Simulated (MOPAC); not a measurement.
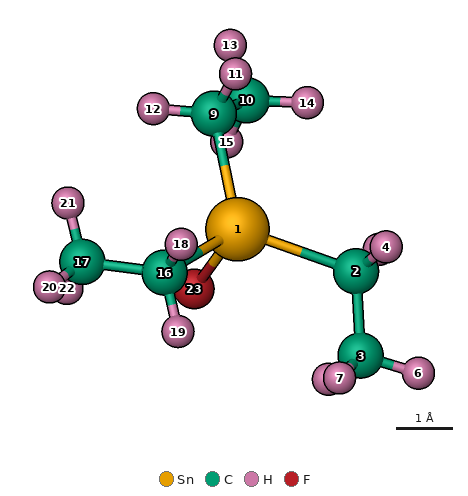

Fig. 1: The structure (ball-and-stick view, seen at a tilt; atoms are numbered from 1 in the order of the input). Sticks mark near contacts. Bond lengths as drawn: C–C 1.51 Å, C–H 1.09 Å, C–Sn 2.26 Å and F–Sn 2.02 Å.

C₆H₁₅FSn: property calculation (part 1 of 2)

The run: property calculation of C₆H₁₅FSn. Method and program: PM7, closed shell, dispersion built in, COSMO solvent benzene (MOPAC 23.2.5).

The geometry comes from this level: GFN2-xTB.

### The input (c6h15fsn.mop)
```
PM7 1SCF ITRY=70 LOCALIZE SHIFT=5 MULLIK EPS=2.27 AUX(PRECISION=6) T=10M THREADS=1
C6H15FSn

Sn 0.050290 1 0.097550 1 0.041210 1
C 0.035110 1 -0.376110 1 2.247910 1
C -1.348680 1 -0.709310 1 2.760980 1
H 0.454160 1 0.481970 1 2.770880 1
H 0.707870 1 -1.222250 1 2.376610 1
H -1.296110 1 -0.992650 1 3.812460 1
H -2.019070 1 0.143020 1 2.672590 1
H -1.772840 1 -1.540070 1 2.203400 1
C 1.993840 1 -0.141360 1 -1.079430 1
C 2.659970 1 -1.473830 1 -0.816460 1
H 2.641850 1 0.686660 1 -0.797560 1
H 1.740220 1 -0.039470 1 -2.133100 1
H 3.552410 1 -1.570690 1 -1.435290 1
H 2.958010 1 -1.568460 1 0.225510 1
H 1.986470 1 -2.291740 1 -1.058030 1
C -1.397060 1 1.662200 1 -0.697940 1
C -1.630720 1 1.582640 1 -2.190610 1
H -1.004460 1 2.636200 1 -0.411210 1
H -2.323680 1 1.489110 1 -0.153680 1
H -2.384960 1 2.311870 1 -2.487260 1
H -0.718880 1 1.793210 1 -2.745480 1
H -1.983380 1 0.593200 1 -2.469480 1
F -0.900350 1 -1.551700 1 -0.636010 1
```

Run on 1 thread of Arm Neoverse N1, 54 GiB of memory available, shared host.

Run as:
```bash
mopac c6h15fsn.mop
```

### Output
```
MOPAC v23.2.5
PM7 CALCULATION RESULTS

 *  PM7        - The PM7 Hamiltonian to be used
 *  EPS=2.27   - USE COSMO IMPLICIT SOLVATION MODEL
 *  1SCF       - DO 1 SCF AND THEN STOP
 *  THREADS=1  - MULTI-THREADING NOT USED
 *  SHIFT      - A DAMPING FACTOR OF    5.00 DEFINED
 *  ITRY=      - DO A MAXIMUM OF    70 ITERATIONS FOR SCF
 *  AUX        - OUTPUT AUXILIARY INFORMATION
 *  LOCALIZE   - LOCALIZED ORBITALS TO BE PRINTED
 *  MULLIK     - THE MULLIKEN ANALYSIS TO BE PERFORMED
PM7 1SCF ITRY=70 LOCALIZE SHIFT=5 MULLIK EPS=2.27 AUX(PRECISION=6) T=10M THREADS=1
 C6H15FSn

   ATOM   CHEMICAL          X               Y               Z
  NUMBER   SYMBOL      (ANGSTROMS)     (ANGSTROMS)     (ANGSTROMS)

     1      Sn          0.05029000  *   0.09755000  *   0.04121000  *
     2       C          0.03511000  *  -0.37611000  *   2.24791000  *
     3       C         -1.34868000  *  -0.70931000  *   2.76098000  *
     4       H          0.45416000  *   0.48197000  *   2.77088000  *
     5       H          0.70787000  *  -1.22225000  *   2.37661000  *
     6       H         -1.29611000  *  -0.99265000  *   3.81246000  *
     7       H         -2.01907000  *   0.14302000  *   2.67259000  *
     8       H         -1.77284000  *  -1.54007000  *   2.20340000  *
     9       C          1.99384000  *  -0.14136000  *  -1.07943000  *
    10       C          2.65997000  *  -1.47383000  *  -0.81646000  *
    11       H          2.64185000  *   0.68666000  *  -0.79756000  *
    12       H          1.74022000  *  -0.03947000  *  -2.13310000  *
    13       H          3.55241000  *  -1.57069000  *  -1.43529000  *
    14       H          2.95801000  *  -1.56846000  *   0.22551000  *
    15       H          1.98647000  *  -2.29174000  *  -1.05803000  *
    16       C         -1.39706000  *   1.66220000  *  -0.69794000  *
    17       C         -1.63072000  *   1.58264000  *  -2.19061000  *
    18       H         -1.00446000  *   2.63620000  *  -0.41121000  *
    19       H         -2.32368000  *   1.48911000  *  -0.15368000  *
    20       H         -2.38496000  *   2.31187000  *  -2.48726000  *
    21       H         -0.71888000  *   1.79321000  *  -2.74548000  *
    22       H         -1.98338000  *   0.59320000  *  -2.46948000  *
    23       F         -0.90035000  *  -1.55170000  *  -0.63601000  *

          CARTESIAN COORDINATES

    NO.       ATOM           X           Y           Z

     1        Sn          0.0503      0.0975      0.0412
     2         C          0.0351     -0.3761      2.2479
     3         C         -1.3487     -0.7093      2.7610
     4         H          0.4542      0.4820      2.7709
     5         H          0.7079     -1.2223      2.3766
     6         H         -1.2961     -0.9927      3.8125
     7         H         -2.0191      0.1430      2.6726
     8         H         -1.7728     -1.5401      2.2034
     9         C          1.9938     -0.1414     -1.0794
    10         C          2.6600     -1.4738     -0.8165
    11         H          2.6419      0.6867     -0.7976
    12         H          1.7402     -0.0395     -2.1331
    13         H          3.5524     -1.5707     -1.4353
    14         H          2.9580     -1.5685      0.2255
    15         H          1.9865     -2.2917     -1.0580
    16         C         -1.3971      1.6622     -0.6979
    17         C         -1.6307      1.5826     -2.1906
    18         H         -1.0045      2.6362     -0.4112
    19         H         -2.3237      1.4891     -0.1537
    20         H         -2.3850      2.3119     -2.4873
    21         H         -0.7189      1.7932     -2.7455
    22         H         -1.9834      0.5932     -2.4695
    23         F         -0.9003     -1.5517     -0.6360

           Empirical Formula: C6 H15 Sn F  =    23 atoms

      MOLECULAR POINT GROUP   :   C1

      RHF CALCULATION, NO. OF DOUBLY OCCUPIED LEVELS = 25

 ALL CONVERGERS ARE NOW FORCED ON
 SHIFT=10, PULAY ON, CAMP-KING ON
 AND ITERATION COUNTER RESET

 ALL CONVERGERS ARE NOW FORCED ON
 SHIFT=10, PULAY ON, CAMP-KING ON
 AND ITERATION COUNTER RESET

 -------------------------------------------------------------------------------
 PM7 1SCF ITRY=70 LOCALIZE SHIFT=5 MULLIK EPS=2.27 AUX(PRECISION=6) T=10M THREADS=1
 C6H15FSn

     1SCF WAS SPECIFIED, SO BFGS WAS NOT USED
     SCF FIELD WAS ACHIEVED

                              PM7 CALCULATION

          FINAL HEAT OF FORMATION =        -64.76370 KCAL/MOL =    -270.97132 KJ/MOL
          VAN DER WAALS AREA      =        201.03 SQUARE ANGSTROMS

          DIELECTRIC ENERGY       =         -0.18770 EV
          COSMO AREA              =        201.03 SQUARE ANGSTROMS
          COSMO VOLUME            =        211.37 CUBIC ANGSTROMS

          IONIZATION POTENTIAL    =         10.145446 EV
          HOMO LUMO ENERGIES (EV) =        -10.145  0.493
          NO. OF FILLED LEVELS    =         25
          MOLECULAR WEIGHT        =        224.8729         POINT GROUP:  C1

          MOLECULAR DIMENSIONS (Angstroms)

            Atom       Atom       Distance
            H    20    H     6     7.19666
            H    13    H     7     6.85474
            H    11    F    23     3.49125

          SCF CALCULATIONS        =          2

          WALL-CLOCK TIME         =      0.094 SECONDS
          COMPUTATION TIME        =      0.094 SECONDS

   ATOM   CHEMICAL          X               Y               Z
  NUMBER   SYMBOL      (ANGSTROMS)     (ANGSTROMS)     (ANGSTROMS)

     1      Sn          0.05029000  *   0.09755000  *   0.04121000  *
     2       C          0.03511000  *  -0.37611000  *   2.24791000  *
     3       C         -1.34868000  *  -0.70931000  *   2.76098000  *
     4       H          0.45416000  *   0.48197000  *   2.77088000  *
     5       H          0.70787000  *  -1.22225000  *   2.37661000  *
     6       H         -1.29611000  *  -0.99265000  *   3.81246000  *
     7       H         -2.01907000  *   0.14302000  *   2.67259000  *
     8       H         -1.77284000  *  -1.54007000  *   2.20340000  *
     9       C          1.99384000  *  -0.14136000  *  -1.07943000  *
    10       C          2.65997000  *  -1.47383000  *  -0.81646000  *
    11       H          2.64185000  *   0.68666000  *  -0.79756000  *
    12       H          1.74022000  *  -0.03947000  *  -2.13310000  *
    13       H          3.55241000  *  -1.57069000  *  -1.43529000  *
    14       H          2.95801000  *  -1.56846000  *   0.22551000  *
    15       H          1.98647000  *  -2.29174000  *  -1.05803000  *
    16       C         -1.39706000  *   1.66220000  *  -0.69794000  *
    17       C         -1.63072000  *   1.58264000  *  -2.19061000  *
    18       H         -1.00446000  *   2.63620000  *  -0.41121000  *
    19       H         -2.32368000  *   1.48911000  *  -0.15368000  *
    20       H         -2.38496000  *   2.31187000  *  -2.48726000  *
    21       H         -0.71888000  *   1.79321000  *  -2.74548000  *
    22       H         -1.98338000  *   0.59320000  *  -2.46948000  *
    23       F         -0.90035000  *  -1.55170000  *  -0.63601000  *

                             CARTESIAN COORDINATES

   1   Sn        0.050290000     0.097550000     0.041210000
   2    C        0.035110000    -0.376110000     2.247910000
   3    C       -1.348680000    -0.709310000     2.760980000
   4    H        0.454160000     0.481970000     2.770880000
   5    H        0.707870000    -1.222250000     2.376610000
   6    H       -1.296110000    -0.992650000     3.812460000
   7    H       -2.019070000     0.143020000     2.672590000
   8    H       -1.772840000    -1.540070000     2.203400000
   9    C        1.993840000    -0.141360000    -1.079430000
  10    C        2.659970000    -1.473830000    -0.816460000
  11    H        2.641850000     0.686660000    -0.797560000
  12    H        1.740220000    -0.039470000    -2.133100000
  13    H        3.552410000    -1.570690000    -1.435290000
  14    H        2.958010000    -1.568460000     0.225510000
  15    H        1.986470000    -2.291740000    -1.058030000
  16    C       -1.397060000     1.662200000    -0.697940000
  17    C       -1.630720000     1.582640000    -2.190610000
  18    H       -1.004460000     2.636200000    -0.411210000
  19    H       -2.323680000     1.489110000    -0.153680000
  20    H       -2.384960000     2.311870000    -2.487260000
  21    H       -0.718880000     1.793210000    -2.745480000
  22    H       -1.983380000     0.593200000    -2.469480000
  23    F       -0.900350000    -1.551700000    -0.636010000

           Empirical Formula: C6 H15 Sn F  =    23 atoms

      MOLECULAR POINT GROUP   :   C1

                  EIGENVALUES
 -35.69599 -26.89809 -26.89746 -26.56200 -20.75792 -20.74040 -20.49197 -15.35389
 -15.25359 -15.24259 -14.60660 -14.59357 -14.37687 -13.14753 -13.14397 -13.10055
 -12.94728 -12.89855 -12.89466 -11.93554 -11.88406 -11.88340 -10.31580 -10.14879
 -10.14545   0.49334   2.67325   3.14821   3.15827   4.73167   4.73638   4.73888
   5.80390   5.80583   5.82956   6.03167   6.03339   6.04009   6.33225   6.33721
   6.34092   6.94493   6.96137   6.96395   7.26697   7.27084   7.28281

              NET ATOMIC CHARGES AND DIPOLE CONTRIBUTIONS

  ATOM NO.   TYPE          CHARGE      No. of ELECS.   s-Pop       p-Pop
    1         Sn           1.206099        2.7939     0.88070     1.91320
    2          C          -0.482697        4.4827     1.05891     3.42378
    3          C          -0.413304        4.4133     1.04255     3.37076
    4          H           0.142185        0.8578     0.85782
    5          H           0.148891        0.8511     0.85111
    6          H           0.135316        0.8647     0.86468
    7          H           0.137817        0.8622     0.86218
    8          H           0.150280        0.8497     0.84972
    9          C          -0.483015        4.4830     1.05879     3.42422
   10          C          -0.413426        4.4134     1.04255     3.37088
   11          H           0.142281        0.8577     0.85772
   12          H           0.149473        0.8505     0.85053
   13          H           0.135438        0.8646     0.86456
   14          H           0.137497        0.8625     0.86250
   15          H           0.149889        0.8501     0.85011
   16          C          -0.483703        4.4837     1.05879     3.42491
   17          C          -0.413309        4.4133     1.04260     3.37071
   18          H           0.142346        0.8577     0.85765
   19          H           0.149486        0.8505     0.85051
   20          H           0.135363        0.8646     0.86464
   21          H           0.137407        0.8626     0.86259
   22          H           0.149815        0.8502     0.85018
   23          F          -0.660128        7.6601     1.97088     5.68925
 DIPOLE           X         Y         Z       TOTAL
 POINT-CHG.     2.617     4.528     1.867     5.553
 HYBRID        -0.468    -0.801    -0.337     0.987
 SUM            2.149     3.726     1.530     4.566

          ATOMIC ORBITAL ELECTRON POPULATIONS

     Atom    s        px        py        pz
    1 Sn   0.88070   0.67919   0.51378   0.72023
    2  C   1.05891   1.06135   1.16106   1.20137
    3  C   1.04255   1.05607   1.16708   1.14761
    4  H   0.85782
    5  H   0.85111
    6  H   0.86468
    7  H   0.86218
    8  H   0.84972
    9  C   1.05879   1.17780   1.06344   1.18298
   10  C   1.04255   1.13904   1.06962   1.16222
   11  H   0.85772
   12  H   0.85053
   13  H   0.86456
   14  H   0.86250
   15  H   0.85011
   16  C   1.05879   1.18780   1.19409   1.04303
   17  C   1.04260   1.16252   1.17334   1.03485
   18  H   0.85765
   19  H   0.85051
   20  H   0.86464
   21  H   0.86259
   22  H   0.85018
   23  F   1.97088   1.92812   1.80216   1.95897

          NUMBER OF ITERATIONS =  12
          LOCALIZATION VALUE =  14.350665102

  NUMBER OF CENTERS  LMO ENERGY     COMPOSITION OF ORBITALS
                                    (AS PERCENT OF THE LMO)

   1    1.0000        -32.87396   F 23 100.0
   2    2.0123        -17.08488   C  9 50.05   C 10 49.65
   3    2.0122        -17.08085   C 16 50.04   C 17 49.65
   4    2.0127        -17.07923   C  2 50.07   C  3 49.62
   5    1.9840        -16.54446   C  9 56.66   H 11 42.78
   6    1.9840        -16.54167   C  2 56.66   H  4 42.78
   7    1.9841        -16.54162   C 16 56.66   H 18 42.77
   8    1.9809        -16.48081   C  2 56.97   H  5 42.45
   9    1.9815        -16.48033   C  9 56.98   H 12 42.42
  10    1.9815        -16.47919   C 16 56.98   H 19 42.42
  11    1.9684        -16.47650   C 17 56.82   H 21 43.04
  12    1.9684        -16.47638   C 10 56.82   H 14 43.03
  13    1.9683        -16.46659   C  3 56.84   H  7 43.01
  14    1.9748        -16.42943   C 17 56.61   H 20 43.12
  15    1.9749        -16.42881   C 10 56.61   H 13 43.11
  16    1.9751        -16.42637   C  3 56.60   H  6 43.12
  17    1.9630        -16.37369   C 17 57.41   H 22 42.41
  18    1.9630        -16.37343   C 10 57.41   H 15 42.41
  19    1.9628        -16.36278   C  3 57.43   H  8 42.39
  20    1.3727        -15.85117   F 23 83.85   SN 1 15.94
  21    1.0094        -13.06791   F 23 99.53
  22    1.0094        -13.06601   F 23 99.53
  23    1.9322        -12.97885   C 16 59.93   SN 1 39.79
  24    1.9327        -12.97801   C  9 59.90   SN 1 39.83
  25    1.9331        -12.97360   C  2 59.87   SN 1 39.85

                     LOCALIZED ORBITALS

    ROOT NO.    1           2           3           4           5           6

           -32.87396   -17.08488   -17.08085   -17.07923   -16.54446   -16.54167

  S Sn   1  -0.00229    -0.00535    -0.00532     0.00506    -0.01055    -0.01051
 PX Sn   1  -0.00059     0.00597    -0.00742     0.04459     0.03892     0.02308
 PY Sn   1  -0.00107    -0.04626    -0.01758     0.01858     0.04755     0.05127
 PZ Sn   1  -0.00042     0.00688    -0.04296    -0.00265     0.01889     0.03082

  S  C   2   0.00005    -0.00255     0.01090    -0.35474    -0.00193     0.37500
 PX  C   2   0.00054    -0.00075    -0.00030     0.56891    -0.00107     0.23136
 PY  C   2   0.00086     0.00041     0.00526     0.12824    -0.00194     0.51880
 PZ  C   2  -0.00115     0.00411    -0.02072    -0.18631     0.00216     0.32136

  S  C   3   0.00030    -0.00067     0.00054    -0.33803     0.00045    -0.00384
 PX  C   3   0.00075    -0.00042    -0.00009    -0.56235     0.00058     0.00719
 PY  C   3   0.00016     0.00012     0.00064    -0.14060    -0.00013     0.01575
 PZ  C   3  -0.00006     0.00042    -0.00010     0.21424    -0.00082     0.00990

  S  H   4  -0.00033     0.00105     0.00184    -0.00627    -0.00130     0.65407

  S  H   5   0.00044    -0.00081     0.00020    -0.00709     0.00110     0.01307

  S  H   6  -0.00000     0.00015     0.00156    -0.00533    -0.00027    -0.00493

  S  H   7   0.00010     0.00008    -0.00109    -0.00405     0.00040    -0.00548

  S  H   8   0.00019     0.00015    -0.00029    -0.00626     0.00027     0.02350

  S  C   9   0.00006     0.35454    -0.00265    -0.01078     0.37516    -0.00001
 PX  C   9  -0.00091     0.25345     0.00424     0.01770     0.40096    -0.00234
 PY  C   9   0.00086    -0.54337    -0.00041    -0.00235     0.48240    -0.00078
 PZ  C   9   0.00084     0.12363    -0.00079    -0.01143     0.17995    -0.00037

  S  C  10   0.00030     0.33823    -0.00062    -0.00053    -0.00388     0.00114
 PX  C  10  -0.00018    -0.27472     0.00047    -0.00014     0.01231    -0.00108
 PY  C  10   0.00064     0.54447    -0.00023    -0.00027     0.01477     0.00102
 PZ  C  10  -0.00024    -0.10072     0.00017    -0.00057     0.00534    -0.00034

  S  H  11  -0.00033     0.00624     0.00103    -0.00190     0.65403    -0.00109

  S  H  12   0.00048     0.00715    -0.00089    -0.00016     0.01315     0.00097

  S  H  13   0.00001     0.00539     0.00012    -0.00155    -0.00484    -0.00032

  S  H  14   0.00011     0.00403     0.00008     0.00108    -0.00556     0.00016

  S  H  15   0.00012     0.00623     0.00017     0.00031     0.02352     0.00010

  S  C  16   0.00007     0.01085     0.35440     0.00216    -0.00066    -0.00252
 PX  C  16   0.00120     0.01442    -0.07698     0.00091    -0.00098    -0.00321
 PY  C  16  -0.00037    -0.01430    -0.04813    -0.00290    -0.00162     0.00120
 PZ  C  16   0.00086     0.00651    -0.60547     0.00180     0.00026    -0.00207

  S  C  17   0.00030     0.00062     0.33819     0.00065     0.00105     0.00038
 PX  C  17  -0.00002     0.00064     0.10219    -0.00002     0.00006     0.00012
 PY  C  17   0.00015     0.00023     0.03037    -0.00031    -0.00042    -0.00057
 PZ  C  17   0.00068     0.00003     0.60890     0.00050     0.00145     0.00074

  S  H  18  -0.00033     0.00184     0.00626    -0.00114    -0.00114    -0.00128

  S  H  19   0.00048     0.00017     0.00714     0.00088     0.00096     0.00109

  S  H  20   0.00002     0.00152     0.00538    -0.00020    -0.00038    -0.00031

  S  H  21   0.00011    -0.00112     0.00403    -0.00006     0.00027     0.00039
```
